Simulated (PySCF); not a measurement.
# Si3H5ClO3: geometry relaxation

The run: geometry relaxation of Si3H5ClO3, SMILES Cl[SiH]1O[SiH2]O[SiH2]O1. Method and program: PBE0-D3(BJ)/def2-SVP geometry optimisation, gas phase (PySCF 2.14.0).

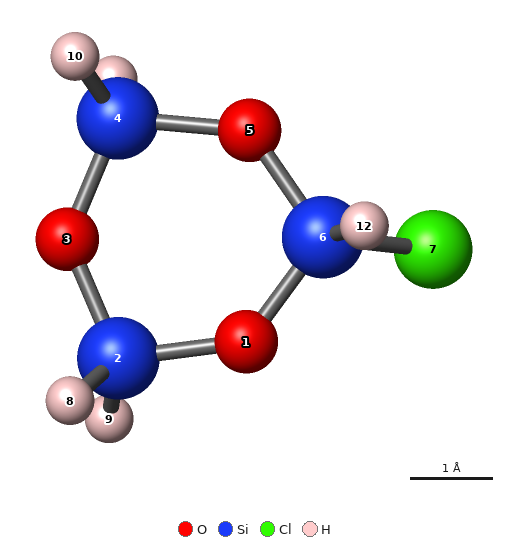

Figure 1. The input geometry (ball-and-stick view, seen at a tilt; atoms are numbered from 1 in the order of the input).

The input:
```
{"job": {"xc": "PBE0", "basis": "def2-SVP", "d3": "d3bj", "grid": 2, "kind": "geom", "shake": 0.01}, "charge": 0, "multiplicity": 1}
O     -0.826797     1.196673     0.268056
Si     0.489210     1.541020    -0.605843
O      1.325715     0.167377    -0.767538
Si     1.082226    -1.349185    -0.273066
O     -0.355553    -1.364226     0.553044
Si    -1.394613    -0.157626     0.899554
Cl    -3.117336    -0.592336     0.056855
H      1.301407     2.457243     0.203972
H      0.047461     1.939646    -1.910632
H      2.082231    -1.704920     0.695209
H      0.818446    -2.160567    -1.448157
H     -1.413906    -0.000684     2.345548
```

The first line tells a small driver script what to run in PySCF; the rest is the geometry in Å.

Run on 1 CPU thread, shared host.

Launch command:
```bash
OMP_NUM_THREADS=1 python <driver script> task.json out
```

Output:
```
step   0  E = -1556.31717941  max force = 0.036264
step   1  E = -1556.33505236  max force = 0.009380
step   2  E = -1556.33552482  max force = 0.002659
step   3  E = -1556.33561727  max force = 0.000940
step   4  E = -1556.33566504  max force = 0.001033
step   5  E = -1556.33578909  max force = 0.002434
step   6  E = -1556.33588872  max force = 0.002475
step   7  E = -1556.33596070  max force = 0.001627
step   8  E = -1556.33599320  max force = 0.000606
step   9  E = -1556.33599703  max force = 0.000212
optimisation converged
```

Trajectory as extended XYZ (Å, eV, eV/Å), 10 frames, from step=0 to step=9:
```
12
Properties=species:S:1:pos:R:3:forces:R:3 step=0 energy=-42349.54754
O    -0.8268    1.1967    0.2681   -0.7406   1.2810   0.1188
Si    0.4892    1.5410   -0.6058    0.6046   0.9851   0.1366
O     1.3257    0.1674   -0.7675    1.2534   0.1449  -0.6661
Si    1.0822   -1.3492   -0.2731   -1.1017  -0.7647   0.2274
O    -0.3555   -1.3642    0.5530    0.1496  -0.4522   0.1226
Si   -1.3946   -0.1576    0.8995    0.7585  -0.8225   1.4187
Cl   -3.1173   -0.5923    0.0569   -1.8648  -0.3770  -0.6528
H     1.3014    2.4572    0.2040    0.1983   0.4938  -0.1149
H     0.0475    1.9397   -1.9106   -0.1301   0.6447  -0.9372
H     2.0822   -1.7049    0.6952    0.9089  -0.5067   0.3472
H     0.8185   -2.1606   -1.4482    0.3871  -0.6314  -0.4811
H    -1.4139   -0.0007    2.3455   -0.4232   0.0050   0.4808
12
Properties=species:S:1:pos:R:3:forces:R:3 step=1 energy=-42350.03389
O    -0.8436    1.2209    0.2844   -0.0368   0.2015  -0.0081
Si    0.5091    1.5887   -0.6184   -0.0168  -0.3023   0.2360
O     1.3545    0.1672   -0.7794    0.1361   0.0395  -0.0483
Si    1.0866   -1.3908   -0.2719   -0.4824   0.2230   0.0218
O    -0.3609   -1.3778    0.5700    0.0790   0.0028   0.0231
Si   -1.4264   -0.1709    0.9425    0.2269  -0.1353  -0.0905
Cl   -3.2455   -0.6044    0.1061   -0.0177   0.0100   0.0305
H     1.3300    2.5688    0.1336    0.0055   0.0649  -0.0538
H     0.0940    2.0635   -1.9495   -0.0286   0.1410  -0.1699
H     2.1608   -1.8022    0.6515    0.1562  -0.1115   0.0379
H     0.9279   -2.2656   -1.4547    0.0996  -0.1104  -0.0271
H    -1.5492   -0.0273    2.4020   -0.1211  -0.0231   0.0484
12
Properties=species:S:1:pos:R:3:forces:R:3 step=2 energy=-42350.04674
O    -0.8422    1.2288    0.2928    0.0055   0.0742   0.0293
Si    0.5094    1.5857   -0.6163   -0.0215  -0.0892   0.0177
O     1.3556    0.1652   -0.7848    0.0338   0.0275  -0.0205
Si    1.0790   -1.3906   -0.2726   -0.1367   0.0380   0.0159
O    -0.3598   -1.3776    0.5776    0.0738   0.0245   0.0217
Si   -1.4218   -0.1688    0.9468    0.0455  -0.0511  -0.0150
Cl   -3.2399   -0.5983    0.1061   -0.0232   0.0008  -0.0075
H     1.3364    2.5739    0.1204    0.0004   0.0195  -0.0245
H     0.0907    2.0799   -1.9509    0.0077   0.0255  -0.0012
H     2.1705   -1.8110    0.6402    0.0157  -0.0347  -0.0181
H     0.9378   -2.2826   -1.4500    0.0322  -0.0239   0.0148
H    -1.5786   -0.0347    2.4070   -0.0330  -0.0113  -0.0125
12
Properties=species:S:1:pos:R:3:forces:R:3 step=3 energy=-42350.04926
O    -0.8386    1.2349    0.3036    0.0270   0.0095   0.0483
Si    0.5092    1.5841   -0.6145   -0.0111   0.0034  -0.0380
O     1.3542    0.1639   -0.7911   -0.0102   0.0051  -0.0033
Si    1.0758   -1.3901   -0.2726    0.0061  -0.0268  -0.0099
O    -0.3546   -1.3740    0.5867    0.0405   0.0306   0.0401
Si   -1.4195   -0.1670    0.9504   -0.0301  -0.0131  -0.0227
Cl   -3.2326   -0.5945    0.0958   -0.0110  -0.0018  -0.0176
H     1.3442    2.5760    0.1082   -0.0009  -0.0002   0.0019
H     0.0840    2.0875   -1.9453    0.0043  -0.0105   0.0133
H     2.1768   -1.8169    0.6283   -0.0124  -0.0003  -0.0076
H     0.9368   -2.2936   -1.4417   -0.0022   0.0058   0.0002
H    -1.5987   -0.0404    2.4082   -0.0001  -0.0017  -0.0047
12
Properties=species:S:1:pos:R:3:forces:R:3 step=4 energy=-42350.05056
O    -0.8331    1.2394    0.3161    0.0318  -0.0149   0.0531
Si    0.5086    1.5832   -0.6134   -0.0035   0.0373  -0.0467
O     1.3504    0.1622   -0.7978   -0.0247  -0.0070   0.0013
Si    1.0745   -1.3903   -0.2724    0.0527  -0.0408  -0.0273
O    -0.3476   -1.3692    0.5980    0.0188   0.0210   0.0531
Si   -1.4180   -0.1653    0.9543   -0.0493   0.0038  -0.0344
Cl   -3.2227   -0.5922    0.0797    0.0012  -0.0022  -0.0143
H     1.3523    2.5752    0.0993   -0.0033  -0.0074   0.0111
H     0.0742    2.0903   -1.9399    0.0011  -0.0210   0.0101
H     2.1835   -1.8188    0.6182   -0.0177   0.0122   0.0020
H     0.9294   -2.3004   -1.4359   -0.0148   0.0174  -0.0062
H    -1.6143   -0.0442    2.4101    0.0077   0.0016  -0.0017
12
Properties=species:S:1:pos:R:3:forces:R:3 step=5 energy=-42350.05393
O    -0.8104    1.2523    0.3622    0.0274  -0.0510   0.0506
Si    0.5050    1.5815   -0.6105    0.0131   0.0863  -0.0467
O     1.3330    0.1561   -0.8226   -0.0453  -0.0336   0.0087
Si    1.0718   -1.3911   -0.2722    0.1252  -0.0395  -0.0689
O    -0.3198   -1.3526    0.6413   -0.0339  -0.0259   0.0834
Si   -1.4116   -0.1608    0.9681   -0.0657   0.0445  -0.0630
Cl   -3.1812   -0.5881    0.0191    0.0309  -0.0040   0.0002
H     1.3780    2.5702    0.0714   -0.0080  -0.0172   0.0247
H     0.0349    2.0952   -1.9219   -0.0052  -0.0339  -0.0012
H     2.2074   -1.8192    0.5842   -0.0204   0.0323   0.0221
H     0.8952   -2.3179   -1.4182   -0.0343   0.0350  -0.0167
H    -1.6650   -0.0555    2.4153    0.0162   0.0069   0.0067
12
Properties=species:S:1:pos:R:3:forces:R:3 step=6 energy=-42350.05664
O    -0.7838    1.2629    0.4125    0.0077  -0.0415   0.0307
Si    0.4986    1.5815   -0.6076    0.0252   0.0808  -0.0323
O     1.3089    0.1503   -0.8492   -0.0429  -0.0432   0.0132
Si    1.0698   -1.3913   -0.2719    0.1273  -0.0076  -0.0863
O    -0.2866   -1.3364    0.6912   -0.0631  -0.0748   0.0923
Si   -1.4020   -0.1582    0.9821   -0.0486   0.0620  -0.0647
Cl   -3.1263   -0.5907   -0.0483    0.0449  -0.0052   0.0121
H     1.4002    2.5646    0.0445   -0.0092  -0.0168   0.0240
H    -0.0119    2.0968   -1.9026   -0.0079  -0.0288  -0.0089
H     2.2330   -1.8128    0.5488   -0.0132   0.0337   0.0275
H     0.8523   -2.3298   -1.4012   -0.0344   0.0338  -0.0173
H    -1.7150   -0.0668    2.4179    0.0143   0.0077   0.0097
12
Properties=species:S:1:pos:R:3:forces:R:3 step=7 energy=-42350.05860
O    -0.7635    1.2686    0.4487   -0.0115  -0.0110   0.0069
Si    0.4921    1.5835   -0.6060    0.0222   0.0323  -0.0132
O     1.2867    0.1467   -0.8676   -0.0216  -0.0294   0.0131
Si    1.0683   -1.3907   -0.2715    0.0657   0.0272  -0.0620
O    -0.2601   -1.3278    0.7324   -0.0467  -0.0837   0.0637
Si   -1.3919   -0.1578    0.9916   -0.0129   0.0474  -0.0365
Cl   -3.0758   -0.6009   -0.0998    0.0285  -0.0023   0.0134
H     1.4120    2.5611    0.0278   -0.0054  -0.0079   0.0105
H    -0.0488    2.0943   -1.8899   -0.0052  -0.0093  -0.0099
H     2.2518   -1.8023    0.5238   -0.0015   0.0163   0.0166
H     0.8147   -2.3316   -1.3909   -0.0171   0.0151  -0.0087
H    -1.7482   -0.0729    2.4175    0.0054   0.0053   0.0060
12
Properties=species:S:1:pos:R:3:forces:R:3 step=8 energy=-42350.05949
O    -0.7626    1.2678    0.4491   -0.0118  -0.0041  -0.0016
Si    0.4904    1.5852   -0.6079    0.0060  -0.0041   0.0005
O     1.2820    0.1468   -0.8685   -0.0046  -0.0079   0.0061
Si    1.0683   -1.3900   -0.2713    0.0032   0.0265  -0.0164
O    -0.2571   -1.3325    0.7411   -0.0071  -0.0312   0.0186
Si   -1.3886   -0.1590    0.9926    0.0086   0.0159  -0.0074
Cl   -3.0665   -0.6102   -0.1026    0.0036  -0.0003   0.0031
H     1.4094    2.5614    0.0289   -0.0004   0.0014  -0.0022
H    -0.0523    2.0906   -1.8931   -0.0007   0.0054  -0.0042
H     2.2542   -1.7958    0.5231    0.0043  -0.0012   0.0022
H     0.8063   -2.3254   -1.3932   -0.0003  -0.0021   0.0003
H    -1.7465   -0.0687    2.4180   -0.0007   0.0018   0.0011
12
Properties=species:S:1:pos:R:3:forces:R:3 step=9 energy=-42350.05959
O    -0.7644    1.2668    0.4465   -0.0056  -0.0018  -0.0054
Si    0.4890    1.5858   -0.6095    0.0003  -0.0053   0.0029
O     1.2808    0.1474   -0.8685   -0.0015  -0.0020   0.0015
Si    1.0688   -1.3892   -0.2710   -0.0058   0.0109  -0.0016
O    -0.2561   -1.3349    0.7434    0.0029  -0.0050   0.0045
Si   -1.3873   -0.1601    0.9931    0.0068   0.0035   0.0023
Cl   -3.0656   -0.6152   -0.0993   -0.0021  -0.0007  -0.0005
H     1.4067    2.5623    0.0284    0.0002   0.0019  -0.0034
H    -0.0526    2.0909   -1.8956    0.0002   0.0040  -0.0001
H     2.2557   -1.7933    0.5229    0.0026  -0.0023  -0.0019
H     0.8059   -2.3243   -1.3930    0.0025  -0.0030   0.0015
H    -1.7437   -0.0662    2.4188   -0.0004  -0.0003   0.0002
```

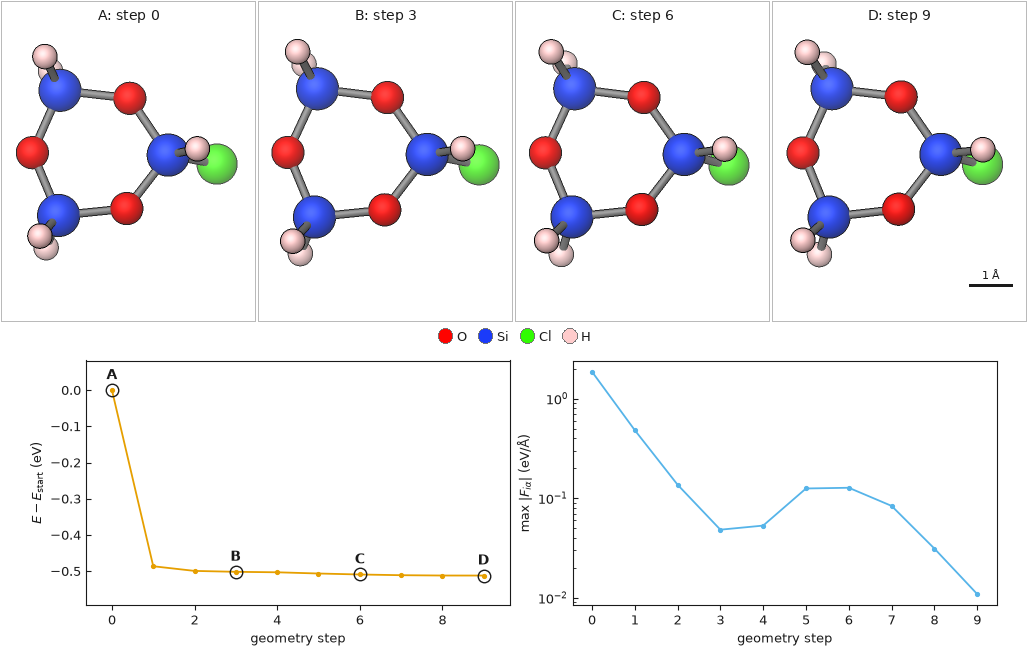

Figure 2. Frames of the relaxation (ball-and-stick view, seen at a tilt) above the curves, on which the letters mark them (steps are counted from 0).

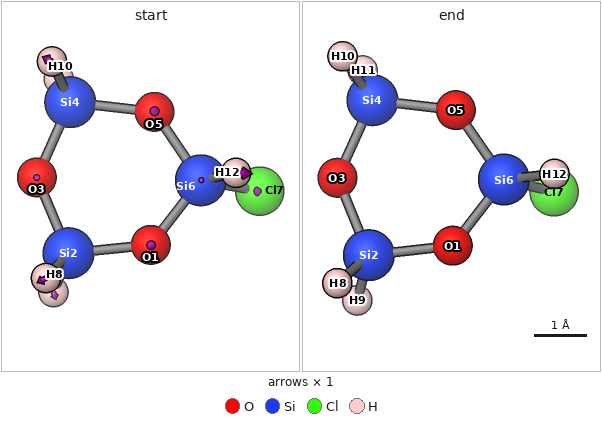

Figure 3. Before (left) and after (right) the relaxation, at one scale (ball-and-stick view, seen at a tilt). The pink arrows give the displacements, at true length. H12 moves most after the best rigid fit: 0.36 Å. By element the largest moves are H 0.36 Å, O 0.21 Å, Cl 0.19 Å, Si 0.08 Å. Distances before and after: Si6–Cl7 1.966 → 2.054 Å, O1–Si2 1.617 → 1.670 Å, O1–Si6 1.599 → 1.650 Å, Si2–H9 1.434 → 1.484 Å. Among the angles that change: H10–Si4–H11 122.2° → 112.0°, H8–Si2–H9 119.9° → 112.0°, Cl7–Si6–H12 116.0° → 109.3°. The energy falls by 0.512 eV in 9 geometry steps. Largest force component: 1.9 eV/Å at the start, 0.011 eV/Å at the end. (Atoms are counted from 1 in the order of the input.)

Summary:

| quantity | value |
| --- | --- |
| outcome | converged |
| total energy | −1556.335997 hartree |
| dipole moment | 1.30 D |
| point group | Cs |
| wall time | 1.8 min |
| peak memory | 0.71 GiB |

Hardware used: one thread of Arm Neoverse V2. The machine was shared with other jobs.
